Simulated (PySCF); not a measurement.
```xyz
19

N     3.9399    1.2590    0.7053
C     3.0904    0.5036    0.8274
C     2.0230   -0.4531    0.9436
C     1.3268   -0.6170   -0.3985
N     1.2739   -1.6689   -1.0767
C     0.6164    0.6069   -0.9086
C    -0.8851    0.4889   -0.6663
S    -1.2699    0.4552    1.1292
Si   -3.3841    0.1234    1.0497
H     1.2915   -0.0786    1.6668
H     2.4310   -1.4056    1.2949
H     1.7490   -2.4816   -0.6915
H     0.7757    0.6815   -1.9859
H     1.0017    1.5041   -0.4224
H    -1.2583   -0.4345   -1.1072
H    -1.4057    1.3445   -1.0956
H    -3.9773    1.2433    0.3278
H    -3.5928   -1.1265    0.3280
H    -3.7559    0.0647    2.4495
```

Geometry: GFN2-xTB.

Method: PBE0/pcSseg-1, SCF density, gas phase, non-relativistic in PySCF 2.14.0.

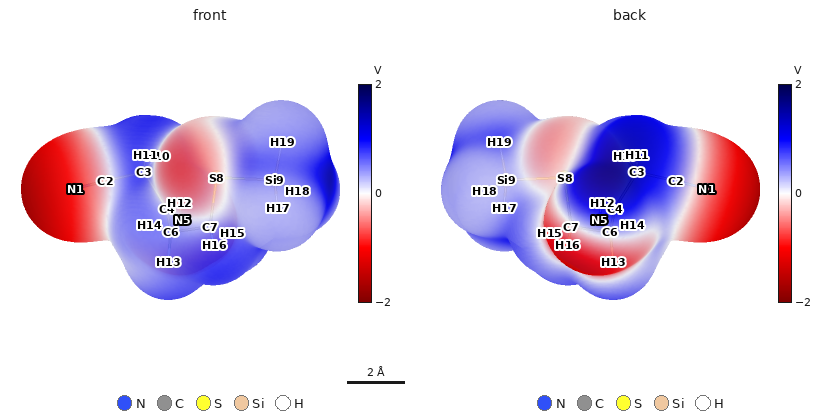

C5H10N2SSi. The molecular electrostatic potential painted on the density surface at 0.001 e/bohr³, seen from the front and from behind; red is negative and blue positive.

Describe the electrostatic potential map.

Answer. The most negative region (about −1.6 V) lies over N1, the most positive (about +1.5 V) over H11 and H12. N1 is a likely acceptor of a hydrogen bond.

The PBE0/pcSseg-1 NMR shielding run behind this (19 atoms in its input) took 64 s of wall time on one thread of Arm Neoverse V1, with a peak memory of 0.96 GiB. The host was shared, so the time is rough.
